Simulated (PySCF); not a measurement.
## Electronic structure of C$_{2}$H$_{4}$OSSi (SMILES [SiH3]OC=C=S) in real space

Input file:

```
{"job": {"kind": "nmr", "xc": "PBE0", "basis": "pcSseg-1"}, "charge": 0, "multiplicity": 1}
Si    -1.435554    -0.321905     0.019744
O     -0.305173     0.627988    -0.676485
C      1.030116     0.703291    -0.477667
C      1.749956    -0.003403     0.349777
S      2.665083    -0.809269     1.323520
H     -1.484587    -0.087626     1.463238
H     -2.586664     0.184151    -0.707701
H     -1.138754    -1.734731    -0.220454
H      1.519138     1.447497    -1.099152
```

Command:

```sh
OMP_NUM_THREADS=1 python probes_run.py task.json out
```

Geometry: GFN2-xTB.

The calculation used PBE0/pcSseg-1, SCF density, gas phase, non-relativistic in PySCF 2.14.0.

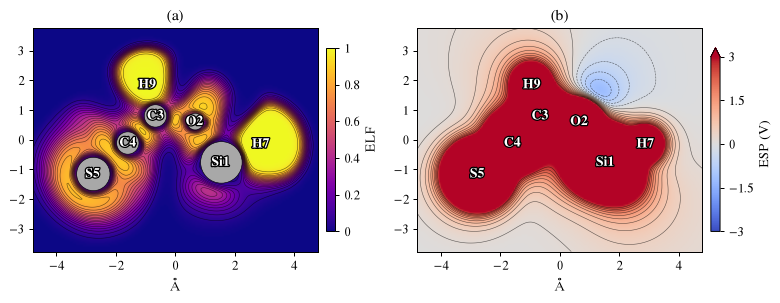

Figure 1. (a) ELF; (b) electrostatic potential on the plane of atoms O2, C3 and H9. Grey discs cover the atomic cores in the ELF map.

What does the map show?

Answer.
- Atoms in the plane: Si, O, C, S and H.
- C–C (1.30 Å): the ELF peaks at about 0.90 between the atoms: a multiple bond.
- C–O (1.35 Å): the ELF peaks at about 0.90 between the atoms, as expected for a shared but strongly polarised pair.
- C–S (1.56 Å): the ELF peaks at about 0.85 between the atoms, as expected for localised, covalent bonding.
- Si–O (1.63 Å): the ELF peaks at about 0.85 between the atoms, as expected for a shared but strongly polarised pair.
- C–H (1.09 Å): the ELF climbs to about 1 towards the hydrogen, as it does in any bond to H; an ordinary covalent bond to hydrogen.
- The ELF also peaks beside S5 and O2, away from the bonds: lone-pair regions.
- In this plane, outside the dense part of the molecule, the potential is most negative (−1.2 V) near O2.

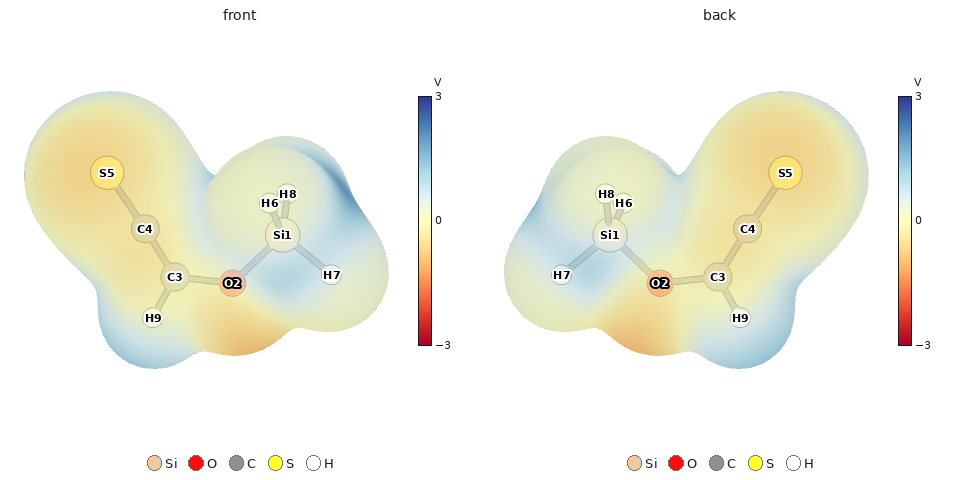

Figure 2. The electrostatic potential painted on the density surface at 0.002 e/bohr³, seen from the front and from behind; red is negative and blue positive.

Where is the surface potential most negative and most positive?

Answer. The most negative region (about −0.9 V) lies over O2, the most positive (about +1.9 V) over Si1.

Timing: the PBE0/pcSseg-1 NMR shielding run behind this (9 atoms in its input) took 9.7 s (wall time) on one thread of AMD EPYC 9R14, with a peak memory of 0.54 GiB. The host was shared with other jobs, which can slow a run.
